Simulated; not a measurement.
**Atomic calculation, with input and output: Sc³⁺**

Sc³⁺ (Z = 21, 18 electrons) in the configuration [Ar]. Computed at this level: non-relativistic Kohn-Sham, PBE, spin-polarised, spherical densities, point nucleus (the in-house radial solver).

### Key numbers

```tsv
quantity	value
outcome	converged
total energy	−758.746967 hartree
kinetic energy	758.078999 hartree
electron–nucleus energy	−1774.9297 hartree
Hartree energy	295.954894 hartree
exchange–correlation energy	−37.851137 hartree
radius at density 0.001 e/bohr³	2.73 bohr
SCF iterations	13
hardware	1 CPU thread, shared host
```

### Input file
```
Z 21
configuration [Ar]
relativity non-relativistic
functional pbe,pbe
spin polarised
nucleus point
```

Energies in input and log are in hartree, lengths in bohr.

### Log
```
1s      1   1.0000        -161.82084828
2s      1   1.0000         -18.47676673
2p      1   3.0000         -15.46764553
3s      1   1.0000          -3.15267045
3p      1   3.0000          -2.37300339
1s      2   1.0000        -161.82084828
2s      2   1.0000         -18.47676673
2p      2   3.0000         -15.46764553
3s      2   1.0000          -3.15267045
3p      2   3.0000          -2.37300339
Etot -758.7469673595746
Ekin 758.0789990722476
Encl -1774.9297237619317
Eh 295.9548942159399
Exc -37.851136885830414
err 3.8194592604254355e-09
it 13
```

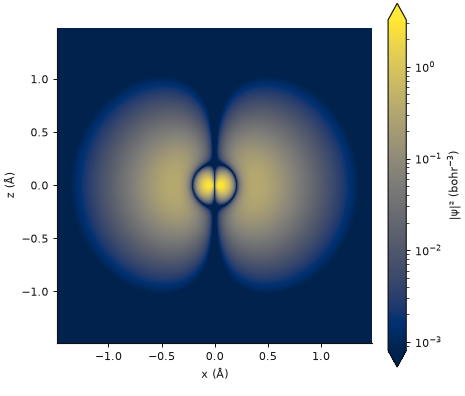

**Figure 1.** The 3p(x) orbital. In the xz plane through the nucleus, the colour gives |ψ|² on a logarithmic scale. (1 bohr = 0.529 Å.) The radial function comes from the spherical calculation and is multiplied by a real spherical harmonic; the overall sign is chosen so that the largest lobe of P(r) is positive. It has the nodal plane yz and 1 radial node, at r = 0.393 bohr. The outermost maximum of P² lies at 0.958 bohr, ⟨r⟩ = 1.13 bohr, 90 % of the charge lies within 1.73 bohr, and the eigenvalue is −64.6 eV, with 6 electrons in the shell.

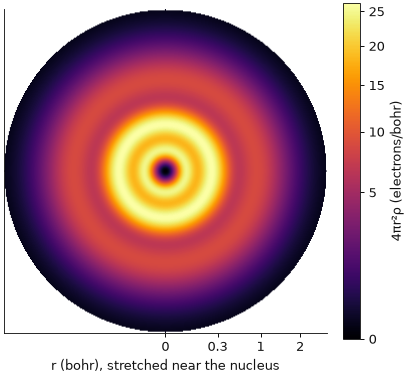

**Figure 2.** The radial density 4πr²ρ as a disc about the nucleus, with the radius drawn as r to the power 0.5. There are 3 maxima, at r = 0.0510, 0.241 and 0.924 bohr, parted by minima at 0.116 and 0.614 bohr, inside which lie 2.1 and 10.4 electrons.

Run time: the run behind this took 0.13 s of wall time on one thread (processor not recorded).
